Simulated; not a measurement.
# Run report: Si₂H₄I (charge +1), geometry relaxation

System: Si₂H₄I, charge +1.
Method: UKS PBE-D4/def2-SVP.

It belongs to a series of runs on one base structure; here: end point A relaxed. Figures and captions count atoms from 1; the log counts them from 0 in places.

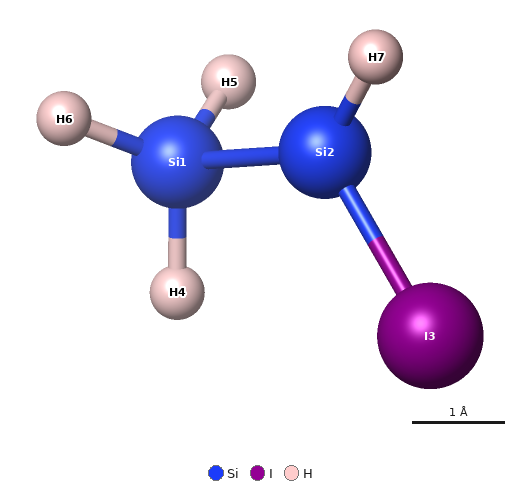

Figure 1. The structure as given in the input (ball-and-stick view, seen at a tilt; atoms are numbered from 1 in the order of the input).

Input
```yaml
crystal:
  periodic: [false, false, false]
  atoms:
    - { symbol: Si, position_ang: [-1.00062, 0.56343, -0.42122] }
    - { symbol: Si, position_ang: [1.08056, -0.26124, 0.46484] }
    - { symbol: I, position_ang: [1.52666, -2.65273, 0.59324] }
    - { symbol: H, position_ang: [-1.72017, -0.66597, -0.76752] }
    - { symbol: H, position_ang: [-0.60085, 1.37541, -1.57187] }
    - { symbol: H, position_ang: [-1.58672, 1.31523, 0.68984] }
    - { symbol: H, position_ang: [2.30115, 0.32586, 1.01269] }
total_charge: 1
magnetization:
  spin_polarized: true
basis:
  gaussian: { orbitals: def2-SVP }
hamiltonian:
  xc: pbe
  dispersion: d4
relax:
  f_tol: 0.02
  max_steps: 50
```

Hardware: 2 threads of Intel Xeon @ 2.50GHz (Skylake/Cascade Lake), 16 GiB of memory available, shared host.

Command:
```bash
dft run input.yaml --threads 2 --pin off --max-ram 3072MiB --backend cpu --events-out ev --progress --plain --runs-dir out
```

Log
```
The last accepted step is kept in [file] (removed where the run ends without a failure and the disk answers)
Engine: dft, x86_64-unknown-linux-gnu
Functional definition: PBE
  parameter kappa = 0.804
  parameter beta = 0.06672455060314922
  exchange = pbe_x(kappa = kappa, mu = beta*pi^2/3)
  correlation = pbe_c(beta = beta)
940 factors; their error is unknown
mean field evaluation 1: about -23898.4195 eV, gradient 1.3e1 eV
mean field evaluation 2: about -23898.9273 eV, gradient 1.1e1 eV
mean field evaluation 4: about -23899.7855 eV, gradient 2.5e0 eV
mean field evaluation 8: about -23899.7749 eV, gradient 2.8e-2 eV
mean field -23899.77491856 eV, -878.3005284077 hartree, gradient 9.3e-6 eV, S^2 0.000000; 0 other end points of the search recorded, 0 dependent functions left out
the calculation of the forces begins
reference -23899.77495220 eV, -878.3005296441 hartree; 28, 28 occupied and 54, 54 virtual orbitals, 940 factors
relax step   1: F+E_penalty+E_count = -23899.94113514 eV  Δ(F+E_penalty+E_count) = +0.000e0 eV  max|allowed force component| = 1.431e0 eV/Å  Δτ_max = 0.0000 Å  (27 SCF iters, accepted)
these checks for a lower state are left out or cut short: starts, cluster_reference, orbital_swaps, neighbouring_geometries, increment
940 factors; their error is unknown
mean field evaluation 16: about -23899.8448 eV, gradient 5.4e0 eV
mean field -23899.87795423 eV, -878.3043148990 hartree, gradient 8.5e-6 eV, S^2 0.000000; 0 other end points of the search recorded, 0 dependent functions left out
the calculation of the forces begins
reference -23899.87798766 eV, -878.3043161273 hartree; 28, 28 occupied and 54, 54 virtual orbitals, 940 factors
relax step   2: F+E_penalty+E_count = -23900.04758566 eV  Δ(F+E_penalty+E_count) = -1.065e-1 eV  max|allowed force component| = 6.979e-1 eV/Å  Δτ_max = 0.1946 Å  (29 SCF iters, accepted)
these checks for a lower state are left out or cut short: starts, cluster_reference, orbital_swaps, neighbouring_geometries, increment
940 factors; their error is unknown
mean field -23899.90039371 eV, -878.3051395346 hartree, gradient 1.1e-5 eV, S^2 0.000000; 0 other end points of the search recorded, 0 dependent functions left out
the calculation of the forces begins
reference -23899.90042715 eV, -878.3051407632 hartree; 28, 28 occupied and 54, 54 virtual orbitals, 940 factors
relax step   3: F+E_penalty+E_count = -23900.06919093 eV  Δ(F+E_penalty+E_count) = -2.161e-2 eV  max|allowed force component| = 7.317e-2 eV/Å  Δτ_max = 0.0530 Å  (29 SCF iters, accepted)
these checks for a lower state are left out or cut short: starts, cluster_reference, orbital_swaps, neighbouring_geometries, increment
940 factors; their error is unknown
mean field evaluation 32: about -23899.9029 eV, gradient 7.2e-2 eV
mean field -23899.90296768 eV, -878.3052341262 hartree, gradient 1.1e-5 eV, S^2 0.000000; 0 other end points of the search recorded, 0 dependent functions left out
the calculation of the forces begins
reference -23899.90300111 eV, -878.3052353547 hartree; 28, 28 occupied and 54, 54 virtual orbitals, 940 factors
relax step   4: F+E_penalty+E_count = -23900.07135241 eV  Δ(F+E_penalty+E_count) = -2.161e-3 eV  max|allowed force component| = 3.360e-2 eV/Å  Δτ_max = 0.0251 Å  (29 SCF iters, accepted)
these checks for a lower state are left out or cut short: starts, cluster_reference, orbital_swaps, neighbouring_geometries, increment
940 factors; their error is unknown
mean field -23899.90494814 eV, -878.3053069069 hartree, gradient 1.1e-5 eV, S^2 0.000000; 0 other end points of the search recorded, 0 dependent functions left out
the calculation of the forces begins
reference -23899.90498155 eV, -878.3053081346 hartree; 28, 28 occupied and 54, 54 virtual orbitals, 940 factors
relax step   5: F+E_penalty+E_count = -23900.07298998 eV  Δ(F+E_penalty+E_count) = -1.638e-3 eV  max|allowed force component| = 4.803e-2 eV/Å  Δτ_max = 0.0268 Å  (29 SCF iters, accepted)
these checks for a lower state are left out or cut short: starts, cluster_reference, orbital_swaps, neighbouring_geometries, increment
940 factors; their error is unknown
mean field -23899.90621681 eV, -878.3053535296 hartree, gradient 1.0e-5 eV, S^2 0.000000; 0 other end points of the search recorded, 0 dependent functions left out
the calculation of the forces begins
reference -23899.90625018 eV, -878.3053547557 hartree; 28, 28 occupied and 54, 54 virtual orbitals, 940 factors
relax step   6: F+E_penalty+E_count = -23900.07395167 eV  Δ(F+E_penalty+E_count) = -9.617e-4 eV  max|allowed force component| = 6.843e-3 eV/Å  Δτ_max = 0.0294 Å  (29 SCF iters, accepted)
940 factors; their error is unknown
mean field evaluation 64: about -23899.9062 eV, gradient 2.3e-4 eV
```

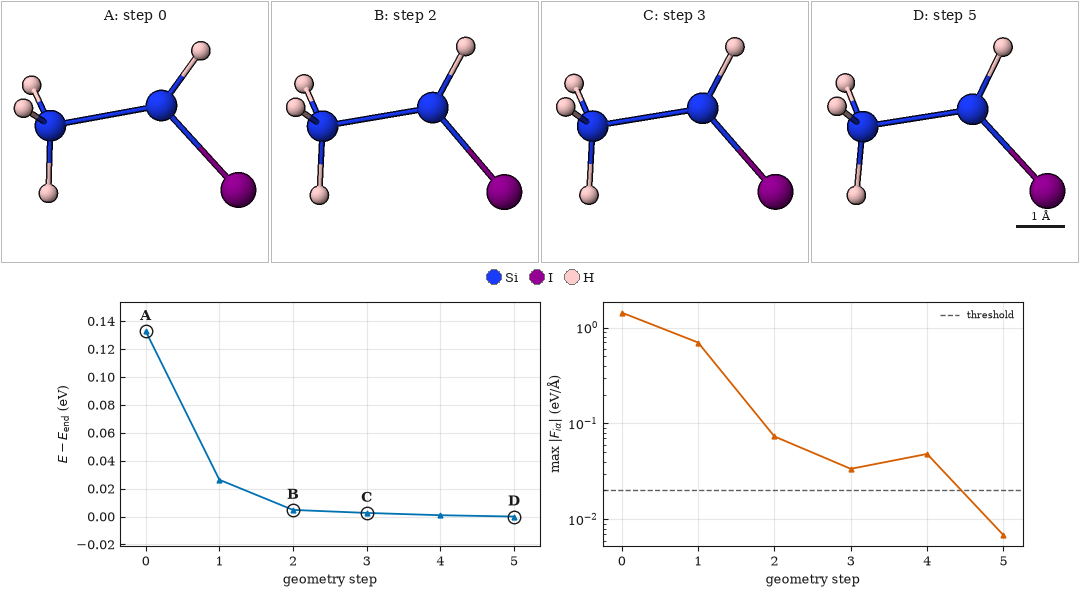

Figure 2. Frames of the relaxation (ball-and-stick view, seen at a tilt) above the curves, on which the letters mark them (the first geometry is step 0 here and step 1 in the log).

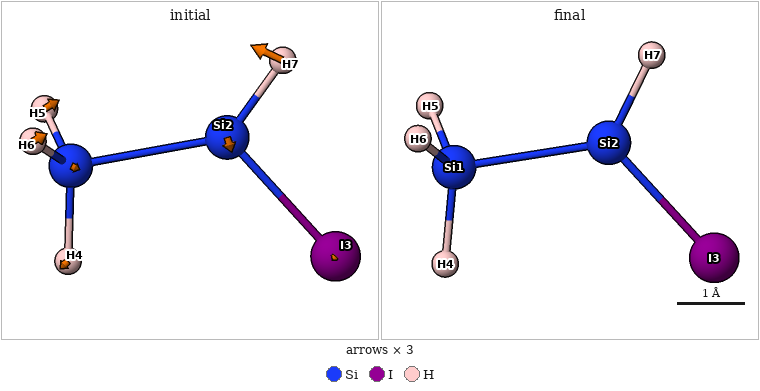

Figure 3. Before (left) and after (right) the relaxation, at one scale (ball-and-stick view, seen at a tilt). The orange arrows give the displacements, magnified 3 times. After 5 geometry steps the energy has fallen by 0.133 eV. Largest force component: 1.4 eV/Å at the start, 0.0068 eV/Å at the end. The atom that moves furthest after the best rigid fit is H7 (0.18 Å). By element the largest moves are H 0.18 Å, Si 0.09 Å, I 0.03 Å. Distances before and after: Si2–I3 2.436 → 2.362 Å, Si1–H5 1.464 → 1.500 Å, Si1–Si2 2.408 → 2.373 Å, Si1–H4 1.466 → 1.494 Å. Among the angles that change: Si1–Si2–H7 136.3° → 125.4°, I3–Si2–H7 102.8° → 112.2°, Si2–Si1–H4 102.9° → 105.1°. (Atoms are counted from 1 in the order of the input.)

```
mean field -23899.90621681 eV, -878.3053535296 hartree, gradient 1.0e-5 eV, S^2 0.000000; 1 other end points of the search recorded, 0 dependent functions left out
the calculation of the forces begins
reference -23899.90625018 eV, -878.3053547557 hartree; 28, 28 occupied and 54, 54 virtual orbitals, 940 factors
Total energy: -23900.07398503 eV, -878.3115188978 hartree
Atom 0 at    -0.971550     0.520265    -0.409561 Å, force    -0.000843    -0.003315    -0.000472 eV/Å
Atom 1 at     1.062345    -0.344031     0.454097 Å, force     0.003612    -0.005702     0.001412 eV/Å
Atom 2 at     1.500347    -2.662059     0.581626 Å, force     0.003435    -0.006714     0.001319 eV/Å
Atom 3 at    -1.774413    -0.680112    -0.791546 Å, force    -0.005715     0.003628    -0.002397 eV/Å
Atom 4 at    -0.510946     1.374416    -1.553115 Å, force    -0.000753     0.002664    -0.001977 eV/Å
Atom 5 at    -1.512017     1.313425     0.742917 Å, force    -0.002025     0.002597     0.000931 eV/Å
Atom 6 at     2.206244     0.478086     0.975580 Å, force     0.002290     0.006843     0.001184 eV/Å
Dipole moment:    -0.358577     0.943972    -0.130561 e Å
```

Trajectory as extended XYZ (Å, eV, eV/Å), 6 frames, from step=1 to step=6
```
7
Properties=species:S:1:pos:R:3:forces:R:3 step=1 energy=-23899.94114
Si   -1.0006    0.5634   -0.4212    0.4222  -0.2718   0.1788
Si    1.0806   -0.2612    0.4648   -0.3995  -1.4306  -0.2161
I     1.5267   -2.6527    0.5932   -0.3020   0.7743  -0.1098
H    -1.7202   -0.6660   -0.7675   -0.2218  -0.4880  -0.1098
H    -0.6008    1.3754   -1.5719    0.2213   0.3866  -0.4775
H    -1.5867    1.3152    0.6898   -0.2073   0.3607   0.5030
H     2.3011    0.3259    1.0127    0.4871   0.6688   0.2313
7
Properties=species:S:1:pos:R:3:forces:R:3 step=2 energy=-23900.04759
Si   -0.9609    0.5345   -0.4045    0.2427  -0.2336   0.0992
Si    1.0888   -0.3393    0.4655   -0.1800   0.6979  -0.0581
I     1.3942   -2.6542    0.5355    0.1610  -0.3905   0.0593
H    -1.6766   -0.7217   -0.7499   -0.1578  -0.0700  -0.0709
H    -0.5383    1.3679   -1.5630    0.0509   0.1137  -0.1388
H    -1.5382    1.3072    0.7291   -0.0684   0.1063   0.1369
H     2.2310    0.5056    0.9871   -0.0484  -0.2239  -0.0276
7
Properties=species:S:1:pos:R:3:forces:R:3 step=3 energy=-23900.06919
Si   -0.9688    0.5289   -0.4081    0.0571  -0.0543   0.0235
Si    1.0816   -0.3140    0.4634   -0.0138   0.0306  -0.0053
I     1.4370   -2.6473    0.5544    0.0360  -0.0362   0.0147
H    -1.7215   -0.7102   -0.7693   -0.0156   0.0051  -0.0066
H    -0.5414    1.3713   -1.5697    0.0142   0.0338  -0.0187
H    -1.5449    1.3102    0.7317   -0.0047   0.0326   0.0246
H     2.2579    0.4612    0.9976   -0.0732  -0.0116  -0.0322
7
Properties=species:S:1:pos:R:3:forces:R:3 step=4 energy=-23900.07135
Si   -0.9668    0.5300   -0.4072   -0.0155  -0.0336  -0.0077
Si    1.0738   -0.3248    0.4596    0.0170  -0.0294   0.0066
I     1.4585   -2.6564    0.5635    0.0076   0.0252   0.0040
H    -1.7278   -0.7047   -0.7719   -0.0127   0.0307  -0.0047
H    -0.5371    1.3775   -1.5678    0.0115  -0.0006   0.0151
H    -1.5407    1.3164    0.7338    0.0189  -0.0002  -0.0019
H     2.2401    0.4619    0.9899   -0.0268   0.0080  -0.0115
7
Properties=species:S:1:pos:R:3:forces:R:3 step=5 energy=-23900.07299
Si   -0.9669    0.5250   -0.4074   -0.0480  -0.0006  -0.0210
Si    1.0678   -0.3353    0.4567    0.0123  -0.0429   0.0042
I     1.4807   -2.6610    0.5731    0.0006   0.0264   0.0010
H    -1.7501   -0.6932   -0.7813    0.0016   0.0333   0.0016
H    -0.5250    1.3780   -1.5615    0.0034  -0.0173   0.0286
H    -1.5278    1.3169    0.7385    0.0236  -0.0160  -0.0177
H     2.2213    0.4696    0.9819    0.0067   0.0171   0.0034
7
Properties=species:S:1:pos:R:3:forces:R:3 step=6 energy=-23900.07395
Si   -0.9716    0.5203   -0.4096   -0.0008  -0.0033  -0.0005
Si    1.0623   -0.3440    0.4541    0.0036  -0.0057   0.0014
I     1.5003   -2.6621    0.5816    0.0034  -0.0067   0.0013
H    -1.7744   -0.6801   -0.7915   -0.0057   0.0036  -0.0024
H    -0.5109    1.3744   -1.5531   -0.0008   0.0027  -0.0020
H    -1.5120    1.3134    0.7429   -0.0020   0.0026   0.0009
H     2.2062    0.4781    0.9756    0.0023   0.0068   0.0012
```

Key numbers

| quantity | value |
| --- | --- |
| outcome | converged |
| total energy | −23900.0740 eV |
| mean-field energy | −23899.9063 eV |
| largest force (length of the vector) at the end | 0.008 eV/Å |
| wall time | 14 s (CPU time 27 s) |
| peak memory | 0.16 GiB |
